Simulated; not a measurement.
# Run report: Si, single-point calculation

- system: Si (slab, 2 atoms in the cell)
- method: DFT PBE+D3(BJ), scalar-relativistic, plane waves, PAW, no spin polarisation

Figures and captions count atoms from 1; the log counts them from 0 in places.

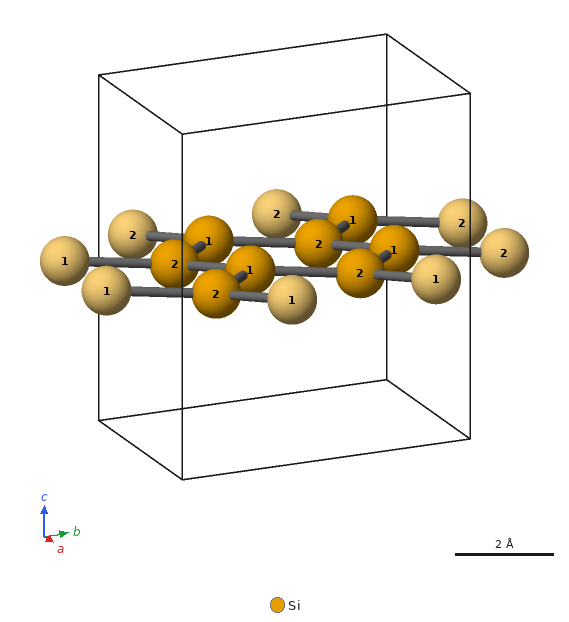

The structure as given in the input (ball-and-stick view of the 2 × 2 repeat of the cell, with the vacuum cut short, seen slightly off an axis; neighbours outside the cell are drawn fainter; atoms are numbered from 1 in the order of the input). Near neighbours in the crystal (not all of them lie inside the picture): Si has 3 Si at 2.30 Å.

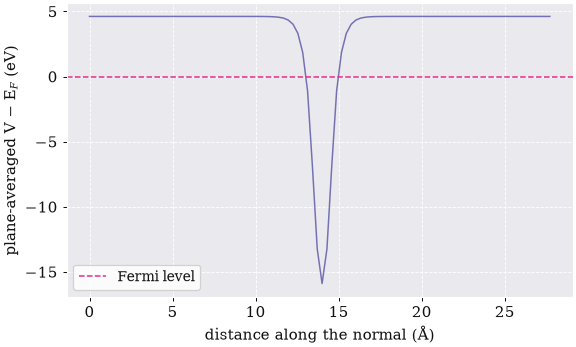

Plane average of the electrostatic potential energy of an electron across the cell, from the Fermi level. The vacuum level lies 4.62 eV above the Fermi level.

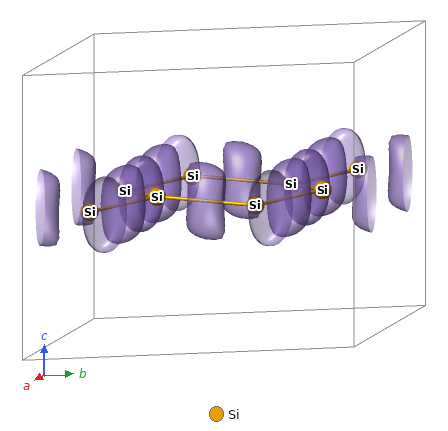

Isosurface of the electron localisation function at 0.85 (purple), seen slightly off an axis. Core shells and regions of very low density are left out. Sticks mark near contacts. Counts are for one cell; the picture repeats the cell along the surface. In a PAW calculation such maps are meaningful between the atoms, not at the nuclei.

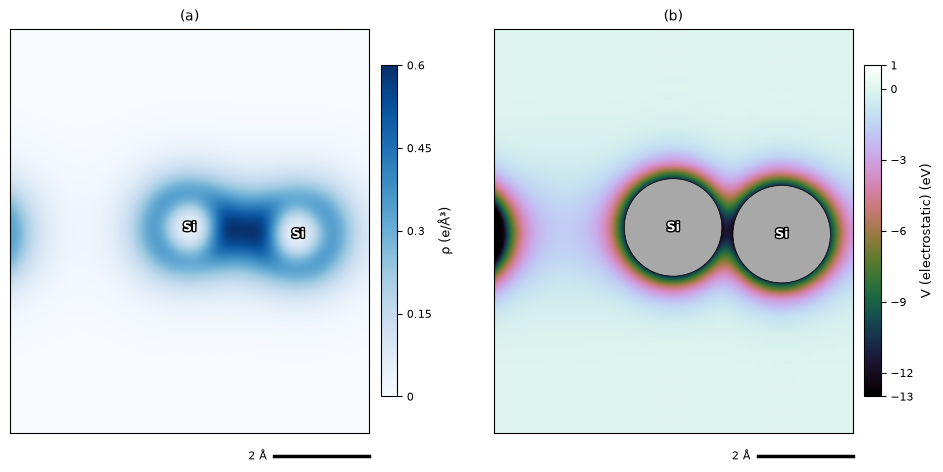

(a) valence electron density; (b) electrostatic potential energy of an electron on the (110) plane of the calculation cell, a cut from vacuum to vacuum. Grey discs, where drawn, cover atomic cores. Atoms in the plane: Si. Si–Si (2.30 Å): ρ is about 0.59 e/Å³ halfway, a local maximum along the line. The density dies away to nearly zero in the vacuum.

The input and output of the run follow.

The input
```yaml
crystal:
  lattice:
    - [3.978, 0.0, 0.0]
    - [-1.989, 3.4450490563, 0.0]
    - [0.0, 0.0, 28.0]
  atoms:
    - { symbol: Si, position: [0.3333333333, 0.6666666667, 0.5025535714] }
    - { symbol: Si, position: [0.6666666667, 0.3333333333, 0.4974464286] }
  periodic: [true, true, false]
basis:
  ecutwfc: 420
kpoints:
  mp_grid: { grid: [15, 15, 1] }
hamiltonian:
  xc: pbe
  dispersion: d3bj
scf:
  occupations: { method: gaussian, width: 0.1 }
output:
  forces: true
  stress: true
  eigenvalues: true
  write_density: true
  write_potential: true
  elf: true
  volumetric_format: npy
```

Run as:
```bash
dft run input.yaml --threads 1 --pin off --max-ram 3072MiB --backend cpu --events-out ev --progress --plain --runs-dir out
```

The program's output
```
Engine: dft, aarch64-unknown-linux-gnu
Pseudopotentials: kind: paw
Pseudopotential: Si, paw, valence charge 4, recommended cutoff 420 eV (normal), Si.paw
Functional definition: PBE
  parameter kappa = 0.804
  parameter beta = 0.06672455060314922
  exchange = pbe_x(kappa = kappa, mu = beta*pi^2/3)
  correlation = pbe_c(beta = beta)
Crystal: 2 atoms, lattice volume = 383.723 Å³
Basis set: ecut = 420 eV, 7569 PW (Γ), exchange–correlation on 54×54×384 points (8 copies of the dense FFT grid, shifted against one another)
Bands: 8, of which v1, the nominal top of the filled ones, is band 4 counted from 1 (3 counted from 0)
Symmetry: 12 space group operations
Space group: P-3m1 (ITA 164), of the structure as read, at distance tolerance 7.3e-5 Å
k-points: 27 of 225
Non-local potential: Si, projectors of the file, l = 0: 2, l = 1: 2, l = 2: 2
PAW form: soft (Blöchl's): semilocal exchange-correlation on the pseudo side does not see the compensation charge
PAW one-centre angular grid: Si, 110 points (default); XC on 64 Gauss nodes
Initial density: superposition of atomic densities (neutral atoms: chi_scale 0, normalization atom), corrected by the library's trained network
Initial wavefunctions: pseudopotential atomic-orbital guess
Functional: x = pbe(κ = 0.804, μ = 0.2195149727645171), c = pbe(β = 0.06672455060314922)
SCF iter   1: F=—  HF=-1270.614378 eV  |F-HF|=—  |Δ(HF+E_count)|=         —  Δρ=6.95e-4  dr2=2.22e-3  ethr=1.77e-3  ⟨swp⟩=10.1  Hψ=2813  notcnv=0
preconditioner: auto → LDOS  [metal: Δε(μ)=0.000 eV  Ē_g=8.319 eV  σ=0.100 eV  W_gap=0.00  n_scr=12 (ndim 8)  ℏωp=5.4 eV  f_vac=0.817  D(μ)=0.20/eV (n_scr^D=2)  β→1.0]
SCF iter   2: F=—  HF=-1270.627321 eV  |F-HF|=—  |Δ(HF+E_count)|=   1.29e-2  Δρ=1.64e-4  dr2=1.44e-4  ethr=2.78e-5  ⟨swp⟩=3.4  Hψ=748  notcnv=0
SCF iter   3: F=—  HF=-1270.627318 eV  |F-HF|=—  |Δ(HF+E_count)|=   2.99e-6  Δρ=3.67e-5  dr2=7.72e-6  ethr=1.80e-6  ⟨swp⟩=2.5  Hψ=331  notcnv=0
SCF iter   4: F=—  HF=-1270.627320 eV  |F-HF|=—  |Δ(HF+E_count)|=   2.72e-6  Δρ=6.21e-6  dr2=1.49e-7  ethr=9.66e-8  ⟨swp⟩=3.7  Hψ=418  notcnv=0
iter 5 did not close the SCF: its close was put off for the readings that it lacked (scf_convergence_deferred on its scf_iter line)
SCF iter   5: F=-1270.627321 eV  HF=-1270.627321 eV  |F-HF|=1.91e-8  |Δ(HF+E_count)|=   1.90e-7  Δρ=1.23e-6  dr2=5.42e-9  ethr=1.87e-9  ⟨swp⟩=2.9  Hψ=372  notcnv=0
SCF iter   6: F=-1270.627321 eV  HF=-1270.627321 eV  |F-HF|=1.47e-9  |Δ(HF+E_count)|=   1.84e-8  Δρ=2.33e-7  dr2=2.30e-10  ethr=6.77e-11  ⟨swp⟩=14.7  Hψ=2351  notcnv=0
SCF 1 converged in 6 iterations: F = -1270.627321 eV  dr2 = 2.30e-10
  greatest PAW one-centre occupation: 0.634 electrons in one spin orbital (limit 2), on the Si atom at site 1 (counted from 0), in its partial waves of l = 0
SCF converged after 6 iterations
Free energy (F): -1270.627321 eV
Harris-Foulkes:  -1270.627321 eV  (|F-HF|=1.47e-9)
Internal energy: -1270.626318 eV  (E = F + TS)
E sigma→0 (E₀):  -1270.626819 eV
Entropy (-TS):   -0.001003 eV (-0.502 meV/atom)
Fermi energy:    -4.619548 eV
--- Per-component energies (eV) ---
  E_band       = -77.980929
  E_kinetic    = 76.527233
  E_local      = -2708.229780  (includes V_loc(G=0)·N_el)
  E_nonlocal   = 51.396418
  E_hartree    = 1298.486931
  E_xc         = -107.751867
  E_vxc        = -89.910350  (∫ρ·V_xc dr)
  E_paw        = -1025.318996  (= ΣΔE_a)
  E_vpaw       = -4.738400  (= ΣTr[D̂ρ^β])
  E_aug_tail   = 0.000012  (compensation charges beyond the density's cutoff)
  E_ewald      = 1144.619434
  E_disp       = -0.355704  (pairwise vdW)
  E_smearing   = -0.001003  (= −TS)
  E_closure    = 0.000000  (closes the sum)
  Σ components = -1270.627321   (vs F -1270.627321, Δ=0.00e0)
--- Forces (eV/Å), atoms counted from 1 ---
  atom   1  Si     0.00000000     0.00000000     0.06690773
  atom   2  Si    -0.00000000    -0.00000000    -0.06690773
  max |Σ_I F_I| component: 0.00e0 eV/Å
--- 2D stress c σ (N/m, compression-positive) ---
       -2.552170      -0.000000       0.000000
       -0.000000      -2.552170      -0.000000
        0.000000       0.000000       0.000000
  P = ½ c Tr σ = -2.5522 N/m
--- Band table (eV; the first three rows and the last of 27) ---
  k-point 0: bands = ["-15.7356", "-7.5562", "-6.4295", "-6.4295", "-3.8427", "-2.1189", "-2.1189", "-1.5152"]
  k-point 1: bands = ["-15.6871", "-7.5139", "-6.8615", "-6.5119", "-3.4796", "-2.1231", "-1.9389", "-1.4656"]
  k-point 2: bands = ["-15.5424", "-7.7794", "-7.3433", "-6.7202", "-3.1154", "-1.7795", "-1.4379", "-1.3255"]
  k-point 26: bands = ["-12.7066", "-12.7066", "-9.2624", "-4.6195", "-4.6195", "-0.4530", "0.4657", "0.5770"]
```

Key numbers

- outcome: converged
- electrons treated: 8
- free energy: −1270.6273 eV
- work function, top face: 4.62 eV
- work function, bottom face: 4.62 eV
- Fermi energy: −4.620 eV
- gap on the k-point mesh: none (metallic)
- work function (upper face): 4.62 eV
- largest force (length of the vector): 0.067 eV/Å
- hardware: 1 thread of Arm Neoverse V1, 24 GiB of memory available, shared host
- wall time: 8.8 s
- peak memory: 0.47 GiB
